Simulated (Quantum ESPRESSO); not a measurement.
# Bands of MoTe₂ along high-symmetry lines

A single layer of MoTe₂ with a hexagonal cell, 3.6 Å from its lowest to its highest nuclei, with a = 3.560 Å in the plane. The bands below were computed with PBE in Quantum ESPRESSO (a plane-wave cutoff of 1197 eV). Dots are the computed points. Zero is the top of the valence band.

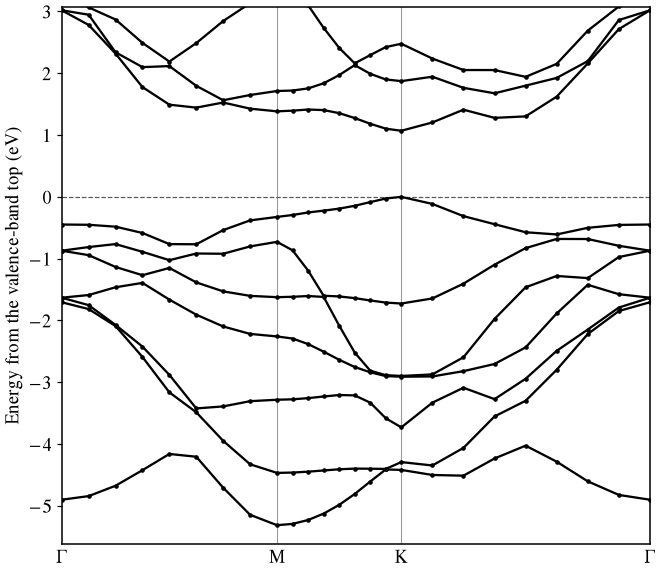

Both band edges lie at K on this path. The gap is 1.07 eV and direct on this path, to within 0.01 eV. The uppermost set of filled bands, seven in number, spans 5.3 eV on these lines. PBE as a rule gives too small a gap, so the measured one is probably larger. Spin–orbit coupling is left out.

Measured cost of this study's runs, whether or not they are used above (Quantum ESPRESSO's pw.x, PBE, Te2Mo, 3 atoms, cutoff 88 Ry), all on 4 MPI ranks of Intel Xeon Platinum 8259CL at 2.50GHz (Skylake/Cascade Lake), shared host:

| run | k-mesh | wall time |
| --- | --- | --- |
| SCF | 12×12×1 | 3.3 min |
| bands at fixed density | – | 43 s |

Each time is that of one step. Some steps read the files of earlier runs, which need not all be listed here.

[This study's Quantum ESPRESSO runs used version 7.5.]
